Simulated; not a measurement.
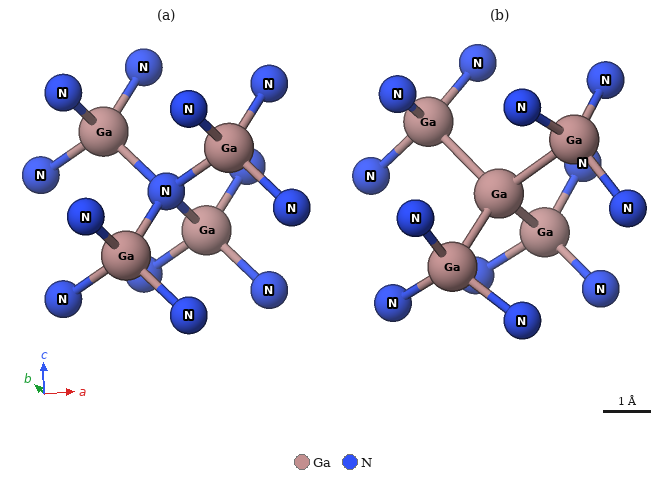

Left: perfect GaN. Right: the same region with one point defect, after relaxing the atoms in a supercell of 64 sites. Style: ball-and-stick. Shown: the atoms within 3.3 Å of one point, slightly off an axis.

All numbers below come from DFT, PBEsol, PAW, plane waves. (plane-wave cutoff 420 eV; k-point mesh 1 × 1 × 1; mesh shifted by (0.25, 0.25, 0.25); collinear spin) Fermi-Dirac smearing of 0.01 eV. A uniform background neutralises the charged cell. The axes drawn are those of the host's conventional cell.

Which defect is it?

A nitrogen atom is replaced by gallium.

The charge state of the cell is +1.

What does the relaxation do around it?

In the host the N atom has 4 Ga at 1.95 Å; the Ga atom ends with 4 Ga at 2.21 to 2.35 Å. Of the host's atoms, a gallium atom moves furthest from its site, by 0.36 Å. The Ga atom itself moves 0.10 Å from where it was put. The cell's net moment is 1.00 μB.

Limits of the set-up: the cell is charged, on a uniform background, and energies carry no finite-size correction.

The PBEsol relaxation behind this (64 atoms in its input) took 21 s on one NVIDIA GB300 GPU, with 8 threads of Arm Neoverse V2. The command was `dft run in.yaml --threads 8 --pin off --max-ram 118750MiB --runs-dir r --events-out ev --progress --plain --backend cuda --devices 0,`. The machine was shared, so the time is rough. The program was a development build.
